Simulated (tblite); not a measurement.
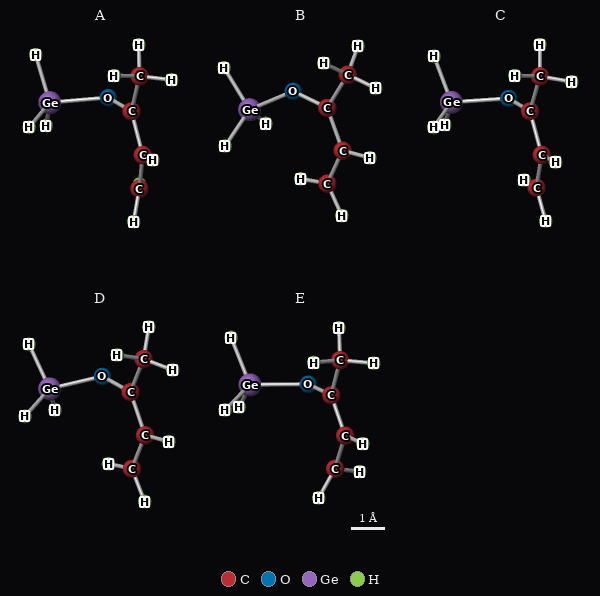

5 geometries from one relaxation of C$_{4}$H$_{9}$GeO (multiplicity 2), in shuffled order. A ball-and-stick model, seen at a tilt.

These are results of GFN2-xTB geometry optimisation, gas phase (tblite 0.8.0), not measurements. 

### Order the frames from highest to lowest energy.

E, A, C, D, B. They are steps 0, 12, 29, 58, 118, at +127.6 kJ/mol, +46.0 kJ/mol, +11.4 kJ/mol, +4.78 kJ/mol relative to the last. The energy falls by 127.6 kJ/mol in 118 geometry steps. The atom that moves furthest after the best rigid fit is an H atom (1.84 Å). Largest moves by element: H 1.84 Å, O 0.83 Å, C 0.30 Å, Ge 0.29 Å. Some distances before and after: C–C 1.487 → 1.366 Å, C–C 1.312 → 1.387 Å, Ge–H 1.555 → 1.494 Å, Ge–O 1.791 → 1.748 Å. Bond angles that change, for instance: O–Ge–H 111.5° → 98.3°, C–O–Ge 126.9° → 139.2°, C–C–C 118.5° → 127.6°. Among other motions, groups turn about C–O by about 80°, Ge–O by about 60°, C–C by about 35°.

Cost: the GFN2-xTB geometry optimisation behind this (15 atoms in its input) took 0.69 s (wall time) on one thread of Arm Neoverse V1, with a peak memory of 0.18 GiB. The host was shared, so the time is rough.
